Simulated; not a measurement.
# Y3Os: from a guess to a relaxed structure

Aim: relax a trial structure of Y3Os and see where it ends.

Computed with an electronic-structure code (DFT PBE, scalar-relativistic, plane waves, PAW, unless a step's input says otherwise).

1 further run of the same task is left out (set aside as unsound or not needed).

## 1. The starting structure

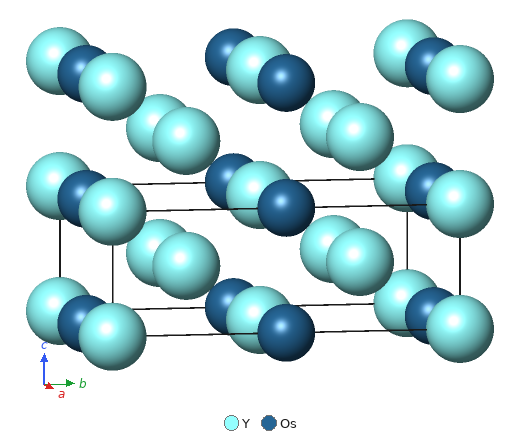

The starting structure, seen slightly off an axis (yttrium light teal, osmium blue). 1×1×2 cells are drawn. Atoms on the faces are drawn again on the opposite ones. The cell drawn here is the conventional one.

Structure file:

```xyz
4
Lattice="3.4008 -4.8095 0.0000 3.4008 4.8095 0.0000 0.0000 0.0000 3.4008" Properties=species:S:1:pos:R:3 pbc="T T T"
Y     0.0000    0.0000    0.0000
Y     1.7004    2.4047    1.7004
Y     1.7004   -2.4047    1.7004
Os    3.4008    0.0000    0.0000
```

The cell is invented: ordered superstructure of fcc (Cmmm, No. 65). The dimensions are guesses.

## 2. Probe: one point on a coarse mesh

The input, input.yaml:

```yaml
crystal:
  lattice:
    - [3.40082606, -4.80949434, 0.0]
    - [3.40082606, 4.80949434, 0.0]
    - [0.0, 0.0, 3.40082606]
  atoms:
    - { symbol: "Y", position: [0.0, 0.0, 0.0] }
    - { symbol: "Y", position: [0.0, 0.5, 0.5] }
    - { symbol: "Y", position: [0.5, 0.0, 0.5] }
    - { symbol: Os, position: [0.5, 0.5, 0.0] }
basis:
  ecutwfc: 420
kpoints:
  mp_grid: { grid: [4, 4, 6] }
hamiltonian:
  xc: pbe
scf:
  occupations: { method: gaussian, width: 0.1 }
  lower_state_search: "off"
output:
  forces: true
  stress: true
  eigenvalues: true
```

Started as:

```
> dft run input.yaml --threads 1 --pin off --max-ram 2560MiB --backend cpu --events-out ev --progress --plain --runs-dir out
```

Output, shortened:

```text
[...]
SCF converged after 6 iterations
Free energy (F): -22928.801746 eV
[...]
E sigma→0 (E₀):  -22928.789627 eV
Entropy (-TS):   -0.024238 eV (-6.059 meV/atom)
Fermi energy:    11.261218 eV
[...]
--- Forces (eV/Å), atoms counted from 1 ---
  atom   1  Y      0.00000000    -0.00000000     0.00000000
  atom   2  Y      0.00000000    -0.00000000     0.00000000
  atom   3  Y      0.00000000    -0.00000000     0.00000000
  atom   4  Os     0.00000000    -0.00000000     0.00000000
[...]
--- Stress (GPa, compression-positive) ---
      -10.241444      -0.000000      -0.000000
       -0.000000      -9.006217       0.000000
       -0.000000       0.000000      -2.143416
  P = ⅓ Tr σ = -7.1304 GPa (-71.304 kbar)
--- Band table (eV; the first three rows and the last of 28) ---
[...]
```

It took 21 s on 1 thread of Intel Xeon at 2.50GHz (Skylake/Cascade Lake), shared host; peak memory 0.41 GiB.

From the probe: pressure -7.1 GPa, largest force 0.00 eV/Å, gap on this mesh none (metal). A cheap, loose relaxation comes first.

## 3. Coarse relaxation

Changes to input.yaml since step 2:

```diff
@@ -23 +23,6 @@
   eigenvalues: true
+relax:
+  adjacent_minimum: "off"
+  f_tol: 0.04
+  max_steps: 70
+  cell: { stress_tol: 0.4 }
```

Started as:

```
> dft run input.yaml --threads 1 --pin off --max-ram 2560MiB --backend cpu --events-out ev --progress --plain --runs-dir out
```

Output:

```text
Warning: RAYON_NUM_THREADS=1 ignored (pool sized by the plan → 1); use --threads N
Engine: dft, x86_64-unknown-linux-gnu
Pseudopotentials: kind: paw
Pseudopotential: Y, paw, valence charge 11, recommended cutoff 420 eV (normal), Y.paw
Pseudopotential: Os, paw, valence charge 16, recommended cutoff 420 eV (normal), Os.paw
Functional definition: PBE
  parameter kappa = 0.804
  parameter beta = 0.06672455060314922
  exchange = pbe_x(kappa = kappa, mu = beta*pi^2/3)
  correlation = pbe_c(beta = beta)
Crystal: 4 atoms, lattice volume = 111.250 Å³
Basis set: ecut = 420 eV, 2149 PW (Γ), exchange–correlation on 80×80×48 points (8 copies of the dense FFT grid, shifted against one another)
Bands: 30, of which v1, the nominal top of the filled ones, is band 25 counted from 1 (24 counted from 0)
Symmetry: 8 space group operations
Space group: Cmmm (ITA 65), of the structure as read, at distance tolerance 4.8e-5 Å
k-points: 28 of 96
Non-local potential: Y, projectors of the file, l = 0: 3, l = 1: 2, l = 2: 2, l = 3: 1
Non-local potential: Os, projectors of the file, l = 0: 3, l = 1: 2, l = 2: 2, l = 3: 1
PAW form: soft (Blöchl's): semilocal exchange-correlation on the pseudo side does not see the compensation charge
PAW one-centre angular grid: Y, 590 points (default); XC on 64 Gauss nodes
PAW one-centre angular grid: Os, 590 points (default); XC on 64 Gauss nodes
Initial density: superposition of atomic densities (neutral atoms: chi_scale 0, normalization atom), corrected by the library's trained network
Initial wavefunctions: pseudopotential atomic-orbital guess
Functional: x = pbe(κ = 0.804, μ = 0.2195149727645171), c = pbe(β = 0.06672455060314922)
SCF iter   1: F=—  HF=-22928.803928 eV  |F-HF|=—  |Δ(HF+E_count)|=         —  Δρ=5.45e-3  dr2=4.73e-2  ethr=1.77e-3  ⟨swp⟩=4.3  Hψ=2886  notcnv=0
preconditioner: auto → Kerker (q_TF=auto, 2.380 Å⁻¹)  [metal: Δε(μ)=0.005 eV  Ē_g=2.487 eV  σ=0.100 eV  W_gap=0.03  n_scr=30 (ndim 8)  ℏωp=14.5 eV  f_vac=0.000  D(μ)=4.83/eV (n_scr^D=36)]
SCF iter   2: F=—  HF=-22928.802506 eV  |F-HF|=—  |Δ(HF+E_count)|=   1.42e-3  Δρ=2.69e-3  dr2=9.92e-3  ethr=9.66e-5  ⟨swp⟩=1.1  Hψ=1067  notcnv=0
SCF iter   3: F=—  HF=-22928.801756 eV  |F-HF|=—  |Δ(HF+E_count)|=   7.49e-4  Δρ=4.68e-4  dr2=2.81e-4  ethr=2.03e-5  ⟨swp⟩=1.5  Hψ=843  notcnv=0
SCF iter   4: F=—  HF=-22928.801755 eV  |F-HF|=—  |Δ(HF+E_count)|=   1.64e-6  Δρ=1.91e-4  dr2=3.45e-5  ethr=5.73e-7  ⟨swp⟩=2.4  Hψ=1289  notcnv=0
SCF iter   5: F=—  HF=-22928.801746 eV  |F-HF|=—  |Δ(HF+E_count)|=   9.05e-6  Δρ=5.27e-5  dr2=2.30e-6  ethr=7.05e-8  ⟨swp⟩=2.5  Hψ=1260  notcnv=0
SCF iter   6: F=-22928.801746 eV  HF=-22928.801746 eV  |F-HF|=9.01e-9  |Δ(HF+E_count)|=   2.66e-8  Δρ=8.92e-6  dr2=8.63e-8  ethr=2.04e-10  ⟨swp⟩=4.4  Hψ=3200  notcnv=0
SCF 1 converged in 6 iterations: F = -22928.801746 eV  dr2 = 8.63e-8
relax step   1: F+E_penalty+E_count = -22928.80174577 eV  Δ(F+E_penalty+E_count) = +0.000e0 eV  max|allowed force component| = 2.412e-29 eV/Å  Δτ_max = 0.0000 Å  P = -7.130 GPa  Ω = 111.250 Å³  (6 SCF iters, dr2 threshold 1.00e-7 eV, accepted)
Crystal: 4 atoms, lattice volume = 100.745 Å³
Basis set: ecut = 420 eV, 1979 PW (Γ), exchange–correlation on 80×80×48 points (8 copies of the dense FFT grid, shifted against one another)
Initial density: handed on by an earlier stage of this run
Initial wavefunctions: those handed on with the density
iter 1 solved again at ethr=3.01e-3 eV; its pass at ethr=3.10e-3 eV (dr2=1.47e0 eV) is discarded
SCF iter   1: F=—  HF=-22929.345617 eV  |F-HF|=—  |Δ(HF+E_count)|=         —  Δρ=2.11e-2  dr2=1.47e0  ethr=3.01e-3  ⟨swp⟩=1.0  Hψ=4951  notcnv=0
preconditioner: auto → Kerker (q_TF=auto, 2.419 Å⁻¹)  [metal: Δε(μ)=0.072 eV  Ē_g=2.642 eV  σ=0.100 eV  W_gap=0.36  n_scr=30 (ndim 8)  ℏωp=15.3 eV  f_vac=0.000  D(μ)=4.84/eV (n_scr^D=44)]
SCF iter   2: F=—  HF=-22929.273205 eV  |F-HF|=—  |Δ(HF+E_count)|=   7.24e-2  Δρ=8.56e-3  dr2=2.26e-1  ethr=3.00e-3  ⟨swp⟩=1.0  Hψ=840  notcnv=0
SCF iter   3: F=—  HF=-22929.258630 eV  |F-HF|=—  |Δ(HF+E_count)|=   1.46e-2  Δρ=1.77e-3  dr2=4.43e-3  ethr=4.61e-4  ⟨swp⟩=1.1  Hψ=843  notcnv=0
SCF iter   4: F=—  HF=-22929.258437 eV  |F-HF|=—  |Δ(HF+E_count)|=   1.93e-4  Δρ=3.59e-4  dr2=1.35e-4  ethr=9.03e-6  ⟨swp⟩=1.4  Hψ=878  notcnv=0
SCF iter   5: F=—  HF=-22929.258427 eV  |F-HF|=—  |Δ(HF+E_count)|=   9.48e-6  Δρ=1.01e-4  dr2=2.33e-5  ethr=2.76e-7  ⟨swp⟩=2.4  Hψ=1128  notcnv=0
SCF iter   6: F=-22929.258426 eV  HF=-22929.258426 eV  |F-HF|=4.97e-8  |Δ(HF+E_count)|=   1.08e-6  Δρ=1.39e-5  dr2=2.02e-7  ethr=8.16e-10  ⟨swp⟩=3.8  Hψ=3309  notcnv=0
SCF 2 converged in 6 iterations: F = -22929.258426 eV  dr2 = 2.02e-7
relax step   2: F+E_penalty+E_count = -22929.25842616 eV  Δ(F+E_penalty+E_count) = -4.567e-1 eV  max|allowed force component| = 1.267e-29 eV/Å  Δτ_max = 0.0000 Å  P = -2.180 GPa  Ω = 100.745 Å³  energy of the carried Pulay correction = +6.770e-4 eV  (6 SCF iters, dr2 threshold 4.00e-7 eV, accepted)
Crystal: 4 atoms, lattice volume = 95.514 Å³
Basis set: ecut = 420 eV, 1859 PW (Γ), exchange–correlation on 80×80×48 points (8 copies of the dense FFT grid, shifted against one another)
iter 1 solved again at ethr=2.99e-4 eV; its pass at ethr=3.10e-3 eV (dr2=1.47e-1 eV) is discarded
SCF iter   1: F=—  HF=-22929.435461 eV  |F-HF|=—  |Δ(HF+E_count)|=         —  Δρ=8.55e-3  dr2=1.46e-1  ethr=2.99e-4  ⟨swp⟩=1.0  Hψ=4792  notcnv=0
preconditioner: auto → Kerker (q_TF=auto, 2.441 Å⁻¹)  [metal: Δε(μ)=0.059 eV  Ē_g=2.861 eV  σ=0.100 eV  W_gap=0.31  n_scr=26 (ndim 8)  ℏωp=15.7 eV  f_vac=0.000  D(μ)=3.37/eV (n_scr^D=30)]
SCF iter   2: F=—  HF=-22929.424221 eV  |F-HF|=—  |Δ(HF+E_count)|=   1.12e-2  Δρ=3.75e-3  dr2=2.37e-2  ethr=2.97e-4  ⟨swp⟩=1.3  Hψ=853  notcnv=0
SCF iter   3: F=—  HF=-22929.422374 eV  |F-HF|=—  |Δ(HF+E_count)|=   1.85e-3  Δρ=7.52e-4  dr2=5.28e-4  ethr=4.84e-5  ⟨swp⟩=2.0  Hψ=925  notcnv=0
SCF iter   4: F=—  HF=-22929.422405 eV  |F-HF|=—  |Δ(HF+E_count)|=   3.12e-5  Δρ=1.31e-4  dr2=2.38e-5  ethr=1.08e-6  ⟨swp⟩=2.2  Hψ=1118  notcnv=0
SCF iter   5: F=—  HF=-22929.422386 eV  |F-HF|=—  |Δ(HF+E_count)|=   1.84e-5  Δρ=2.37e-5  dr2=6.02e-7  ethr=4.85e-8  ⟨swp⟩=2.5  Hψ=1180  notcnv=0
SCF iter   6: F=-22929.422386 eV  HF=-22929.422386 eV  |F-HF|=1.95e-8  |Δ(HF+E_count)|=   6.48e-8  Δρ=5.49e-6  dr2=4.51e-8  ethr=8.16e-10  ⟨swp⟩=4.8  Hψ=2921  notcnv=0
SCF 3 converged in 6 iterations: F = -22929.422386 eV  dr2 = 4.51e-8
relax step   3: F+E_penalty+E_count = -22929.42238640 eV  Δ(F+E_penalty+E_count) = -1.640e-1 eV  max|allowed force component| = 9.269e-30 eV/Å  Δτ_max = 0.0000 Å  P = +1.740 GPa  Ω = 95.514 Å³  energy of the carried Pulay correction = +1.034e-3 eV  (6 SCF iters, dr2 threshold 4.00e-7 eV, accepted)
[... from here on, the SCF cycles and remarks between the steps are left out ...]
relax step   4: F+E_penalty+E_count = -22929.50857485 eV  Δ(F+E_penalty+E_count) = -8.619e-2 eV  max|allowed force component| = 1.026e-29 eV/Å  Δτ_max = 0.0000 Å  P = +1.010 GPa  Ω = 96.515 Å³  energy of the carried Pulay correction = +9.580e-4 eV  (6 SCF iters, dr2 threshold 4.00e-7 eV, accepted)
relax step   5: F+E_penalty+E_count = -22929.62173984 eV  Δ(F+E_penalty+E_count) = -1.132e-1 eV  max|allowed force component| = 8.677e-30 eV/Å  Δτ_max = 0.0000 Å  P = +0.519 GPa  Ω = 96.991 Å³  energy of the carried Pulay correction = +9.179e-4 eV  (6 SCF iters, dr2 threshold 4.00e-7 eV, accepted)
relax step   6: F+E_penalty+E_count = -22929.69615581 eV  Δ(F+E_penalty+E_count) = -7.442e-2 eV  max|allowed force component| = 7.889e-29 eV/Å  Δτ_max = 0.0000 Å  P = +0.403 GPa  Ω = 97.045 Å³  energy of the carried Pulay correction = +9.057e-4 eV  (6 SCF iters, dr2 threshold 4.00e-7 eV, accepted)
relax step   7: F+E_penalty+E_count = -22929.71188957 eV  Δ(F+E_penalty+E_count) = -1.573e-2 eV  max|allowed force component| = 1.341e-29 eV/Å  Δτ_max = 0.0000 Å  P = +0.102 GPa  Ω = 97.361 Å³  energy of the carried Pulay correction = +8.810e-4 eV  (6 SCF iters, dr2 threshold 4.00e-7 eV, accepted)
relax step   8: F+E_penalty+E_count = -22929.74407436 eV  Δ(F+E_penalty+E_count) = -3.218e-2 eV  max|allowed force component| = 1.933e-29 eV/Å  Δτ_max = 0.0000 Å  P = +0.145 GPa  Ω = 96.835 Å³  energy of the carried Pulay correction = +9.110e-4 eV  (7 SCF iters, dr2 threshold 4.00e-7 eV, accepted)
relax step   9: F+E_penalty+E_count = -22929.73370032 eV  Δ(F+E_penalty+E_count) = +1.037e-2 eV  max|allowed force component| = 3.609e-29 eV/Å  Δτ_max = 0.0000 Å  P = +0.156 GPa  Ω = 96.301 Å³  energy of the carried Pulay correction = +9.413e-4 eV  (6 SCF iters, dr2 threshold 4.00e-7 eV, rejected (line search))
relax step  10: F+E_penalty+E_count = -22929.75291909 eV  Δ(F+E_penalty+E_count) = -8.845e-3 eV  max|allowed force component| = 1.006e-29 eV/Å  Δτ_max = 0.0000 Å  P = -1.000 GPa  Ω = 98.066 Å³  energy of the carried Pulay correction = +8.219e-4 eV  (7 SCF iters, accepted)
relax step  11: F+E_penalty+E_count = -22929.76350033 eV  Δ(F+E_penalty+E_count) = -1.058e-2 eV  max|allowed force component| = 1.105e-29 eV/Å  Δτ_max = 0.0000 Å  P = +0.285 GPa  Ω = 96.054 Å³  energy of the carried Pulay correction = +9.600e-4 eV  (6 SCF iters, dr2 threshold 4.00e-7 eV, accepted)
relax step  12: F+E_penalty+E_count = -22929.76496316 eV  Δ(F+E_penalty+E_count) = -1.463e-3 eV  max|allowed force component| = 1.262e-29 eV/Å  Δτ_max = 0.0000 Å  P = -0.003 GPa  Ω = 96.488 Å³  energy of the carried Pulay correction = +9.302e-4 eV  (6 SCF iters, dr2 threshold 4.00e-7 eV, accepted)
relax step  13: F+E_penalty+E_count = -22929.80366438 eV  Δ(F+E_penalty+E_count) = -3.870e-2 eV  max|allowed force component| = 8.875e-30 eV/Å  Δτ_max = 0.0000 Å  P = +0.612 GPa  Ω = 96.488 Å³  stress off target by 1.63e0 GPa  SCF on the basis re-selected at this cell (its energy is not comparable with the rows above)  (6 SCF iters)
relax step  14: F+E_penalty+E_count = -22929.81479123 eV  Δ(F+E_penalty+E_count) = -1.113e-2 eV  max|allowed force component| = 9.664e-30 eV/Å  Δτ_max = 0.0000 Å  P = +0.483 GPa  Ω = 96.691 Å³  energy of the carried Pulay correction = -7.635e-6 eV  (6 SCF iters, dr2 threshold 4.00e-7 eV, accepted)
relax step  15: F+E_penalty+E_count = -22929.81977517 eV  Δ(F+E_penalty+E_count) = -4.984e-3 eV  max|allowed force component| = 9.664e-30 eV/Å  Δτ_max = 0.0000 Å  P = -0.012 GPa  Ω = 97.402 Å³  energy of the carried Pulay correction = -5.199e-5 eV  (6 SCF iters, dr2 threshold 4.00e-7 eV, accepted)
iter 1 solved again at ethr=1.00e-7 eV; its pass at ethr=3.10e-3 eV (dr2=4.92e-5 eV) is discarded
SCF iter   1: F=—  HF=-22929.819752 eV  |F-HF|=—  |Δ(HF+E_count)|=         —  Δρ=1.44e-4  dr2=5.28e-7  ethr=1.00e-7  ⟨swp⟩=3.0  Hψ=5033  notcnv=0
preconditioner: auto → Kerker (q_TF=auto, 2.433 Å⁻¹)  [metal: Δε(μ)=0.090 eV  Ē_g=2.855 eV  σ=0.100 eV  W_gap=0.43  n_scr=26 (ndim 8)  ℏωp=15.5 eV  f_vac=0.000  D(μ)=2.66/eV (n_scr^D=18)]
SCF iter   2: F=—  HF=-22929.819789 eV  |F-HF|=—  |Δ(HF+E_count)|=   3.71e-5  Δρ=7.30e-5  dr2=1.34e-7  ethr=1.08e-9  ⟨swp⟩=2.0  Hψ=1176  notcnv=0
iter 3 did not close the SCF: its close was put off for the readings that it lacked (scf_convergence_deferred on its scf_iter line)
SCF iter   3: F=-22929.819810 eV  HF=-22929.819810 eV  |F-HF|=1.28e-9  |Δ(HF+E_count)|=   2.02e-5  Δρ=1.18e-6  dr2=8.34e-10  ethr=2.74e-10  ⟨swp⟩=1.1  Hψ=842  notcnv=0
iter 4 did not close the SCF: its close was put off for the readings that it lacked (scf_convergence_deferred on its scf_iter line)
SCF iter   4: F=-22929.819810 eV  HF=-22929.819810 eV  |F-HF|=4.37e-11  |Δ(HF+E_count)|=   1.80e-9  Δρ=3.44e-7  dr2=9.76e-11  ethr=1.70e-12  ⟨swp⟩=2.0  Hψ=1251  notcnv=0
iter 5 did not close the SCF: its close was put off for the readings that it lacked (scf_convergence_deferred on its scf_iter line)
SCF iter   5: F=-22929.819810 eV  HF=-22929.819810 eV  |F-HF|=7.28e-12  |Δ(HF+E_count)|=  2.18e-11  Δρ=6.36e-8  dr2=6.40e-12  ethr=1.00e-12  ⟨swp⟩=1.0  Hψ=840  notcnv=0
SCF iter   6: F=-22929.819810 eV  HF=-22929.819810 eV  |F-HF|=1.09e-11  |Δ(HF+E_count)|=  1.46e-11  Δρ=2.01e-8  dr2=8.24e-13  ethr=1.00e-12  ⟨swp⟩=1.0  Hψ=1793  notcnv=0
SCF 16 converged in 6 iterations: F = -22929.819810 eV  dr2 = 8.24e-13
relax step  16: F+E_penalty+E_count = -22929.81980953 eV  Δ(F+E_penalty+E_count) = -3.436e-5 eV  max|allowed force component| = 9.861e-30 eV/Å  Δτ_max = 0.0000 Å  P = -0.013 GPa  Ω = 97.402 Å³  stress off target by 4.44e-2 GPa  SCF on the basis re-selected at this cell (its energy is not comparable with the rows above)  (6 SCF iters)
basis re-selected at this cell: Δ(F+E_penalty+E_count) = -3.436e-5 eV, ΔP = -0.000 GPa vs the last step (what re-selecting the basis moved, of the pressure what is left beyond the Pulay correction that the steps carried, after the strain that the cell walked since its last selection, with what the two solves' SCF thresholds leave and, on support functions, any second-order correction that the steps lacked; it is no measure of the basis error at this ecutwfc). This SCF's stress stands 4.44e-2 GPa from its target on what of the cell is left free (relax.cell.stress_tol is 4.00e-1 GPa) and its largest allowed force component is 9.86e-30 eV/Å (relax.f_tol is 4.00e-2 eV/Å): within both
SCF converged after 6 iterations
Free energy (F): -22929.819810 eV
Harris-Foulkes:  -22929.819810 eV  (|F-HF|=1.09e-11)
Internal energy: -22929.806492 eV  (E = F + TS)
E sigma→0 (E₀):  -22929.813151 eV
Entropy (-TS):   -0.013318 eV (-3.330 meV/atom)
Fermi energy:    13.201792 eV
--- Per-component energies (eV) ---
  E_band       = -475.544174
  E_kinetic    = 1482.731097
  E_local      = -2972.369136  (includes V_loc(G=0)·N_el)
  E_nonlocal   = 149.091245
  E_hartree    = 1058.490251
  E_xc         = -787.643744
  E_vxc        = -882.469075  (∫ρ·V_xc dr)
  E_paw        = -17487.928257  (= ΣΔE_a)
  E_vpaw       = -369.508737  (= ΣTr[D̂ρ^β])
  E_aug_tail   = -0.000060  (compensation charges beyond the density's cutoff)
  E_ewald      = -4372.177886
  E_smearing   = -0.013318  (= −TS)
  E_closure    = -0.000000  (closes the sum)
  Σ components = -22929.819810   (vs F -22929.819810, Δ=0.00e0)
--- Forces (eV/Å), atoms counted from 1 ---
  atom   1  Y      0.00000000    -0.00000000     0.00000000
  atom   2  Y      0.00000000     0.00000000     0.00000000
  atom   3  Y     -0.00000000     0.00000000     0.00000000
  atom   4  Os     0.00000000    -0.00000000     0.00000000
  max |Σ_I F_I| component: 1.42e-29 eV/Å
--- Stress (GPa, compression-positive) ---
       -0.041063      -0.000000      -0.000000
       -0.000000       0.044360       0.000000
       -0.000000       0.000000      -0.041003
  P = ⅓ Tr σ = -0.0126 GPa (-0.126 kbar)
--- Band table (eV; the first three rows and the last of 28) ---
  k-point 0: bands = ["-71.8155", "-31.2336", "-31.2334", "-31.2135", "-29.2311", "-28.9923", "-28.9704", "-9.6622", "-9.6577", "-9.6498", "-8.9913", "-8.9816", "-8.9771", "-8.7536", "-8.7389", "-8.7369", "7.5032", "10.1596", "10.3342", "10.3447", "10.8548", "11.0480", "11.0489", "13.8462", "13.8659", "14.3504", "15.2087", "15.7861", "15.7872", "15.8698"]
  k-point 1: bands = ["-71.8155", "-31.2335", "-31.2334", "-31.2146", "-29.2163", "-29.0061", "-28.9700", "-9.6162", "-9.6116", "-9.6076", "-9.0056", "-9.0038", "-9.0015", "-8.8296", "-8.7684", "-8.7661", "7.8237", "10.4104", "10.5379", "10.5622", "10.9880", "11.2069", "11.2080", "13.9158", "13.9335", "14.0985", "15.1935", "15.2481", "15.2511", "15.3113"]
  k-point 2: bands = ["-71.8155", "-31.2334", "-31.2333", "-31.2166", "-29.1783", "-29.0419", "-28.9691", "-9.4938", "-9.4889", "-9.4850", "-9.0947", "-9.0919", "-9.0287", "-9.0189", "-8.8165", "-8.8132", "8.6848", "10.6160", "11.0770", "11.3104", "11.3329", "11.6395", "11.6421", "13.5149", "13.6645", "13.6746", "13.6870", "14.8766", "14.8876", "15.6364"]
  k-point 27: bands = ["-71.8155", "-31.2340", "-31.2338", "-31.2153", "-29.1462", "-29.0214", "-29.0203", "-10.0464", "-9.5806", "-9.5788", "-9.3404", "-8.8763", "-8.7870", "-8.7019", "-8.7000", "-8.6997", "9.4030", "10.4226", "10.4348", "10.4357", "12.2395", "12.6794", "13.2815", "13.2998", "14.0407", "14.3098", "14.3268", "14.3385", "14.5029", "14.8427"]
--- Relaxed structure (14 steps of the walk, 13 accepted, 2 SCFs on fresh bases) ---
  F+E_penalty+E_count = -22929.81980953 eV   max|allowed force component| = 9.861e-30 eV/Å   (the final SCF, on the basis selected at the relaxed cell)
  cell:  # Å, volume = 97.4023 Å³
    - [3.343596819685777, -3.337565933615012, 2.1764182550380583e-32]
    - [3.343596819685777, 3.337565933615012, -1.3865521434000218e-32]
    - [3.949330558190183e-33, -1.259700264250317e-32, 4.364106815347889]
  atoms:
    - { symbol: Y, position: [-6.346074263889704e-34, -7.234362380396464e-34, 0.0] }
    - { symbol: Y, position: [-5.551115123125783e-17, 0.5, 0.5] }
    - { symbol: Y, position: [0.5, -5.551115123125783e-17, 0.5] }
    - { symbol: Os, position: [0.5, 0.5, 1.7105694144590052e-49] }
```

Wall time 5.3 min (1 thread of Intel Xeon at 2.50GHz (Skylake/Cascade Lake), shared host); peak memory 0.43 GiB.

Relaxation path:

```csv
step,energy from step 1 (eV/cell),largest force component (eV/Å),pressure (GPa),volume (Å³)
1,0.0000,0.0000,-7.13,111.25
2,-0.4567,0.0000,-2.18,100.74
3,-0.6206,0.0000,1.74,95.51
4,-0.7068,0.0000,1.01,96.52
5,-0.8200,0.0000,0.52,96.99
6,-0.8944,0.0000,0.40,97.05
7,-0.9101,0.0000,0.10,97.36
8,-0.9423,0.0000,0.14,96.84
9,-0.9320,0.0000,0.16,96.30
10,-0.9512,0.0000,-1.00,98.07
11,-0.9618,0.0000,0.28,96.05
12,-0.9632,0.0000,0.00,96.49
13,-1.0019,0.0000,0.61,96.49
14,-1.0130,0.0000,0.48,96.69
15,-1.0180,0.0000,-0.01,97.40
16,-1.0181,0.0000,-0.01,97.40
```

Step 1 is the start. Steps 13, 16 each repeat the geometry before them on a plane-wave basis chosen anew, so the energy can jump there without any move. Step 9 was tried and not accepted.

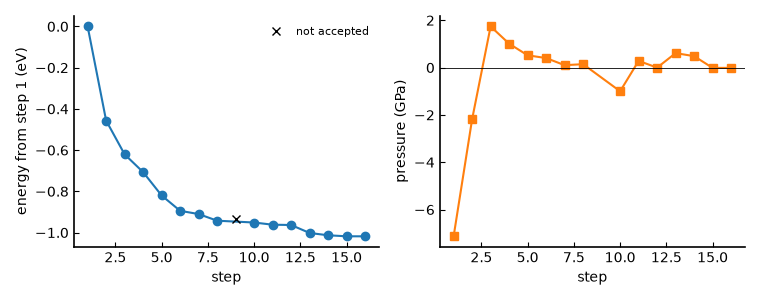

Energy and pressure along the relaxation.

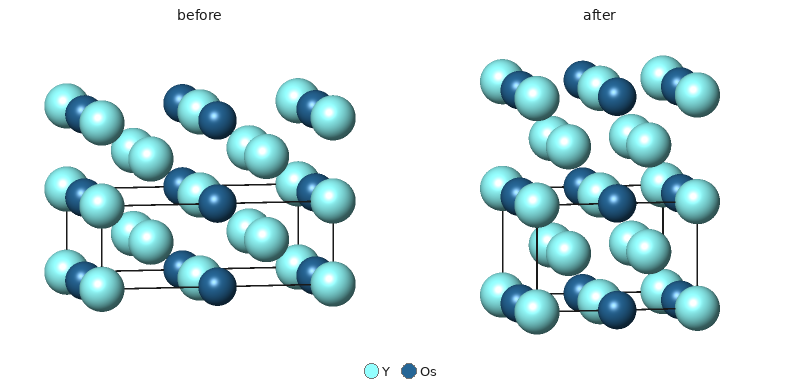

Before and after, at one scale.

Lengths and angles in the start's conventional setting:

|  | before | after | change |
| --- | --- | --- | --- |
| a (Å) | 6.802 | 6.687 | -1.7 % |
| b (Å) | 9.619 | 6.675 | -30.6 % |
| c (Å) | 3.401 | 4.364 | +28.3 % |
| volume (Å³/atom) | 27.81 | 24.35 | -12.4 % |
| shortest distance (Å) | 3.401 | 3.216 | -5.4 % |
| space group (0.01 Å) | Cmmm | Cmmm | same |

Forces and stress were held to the start's 8 operations: a distortion of lower symmetry was not tested.

[end of part 1 of 3]
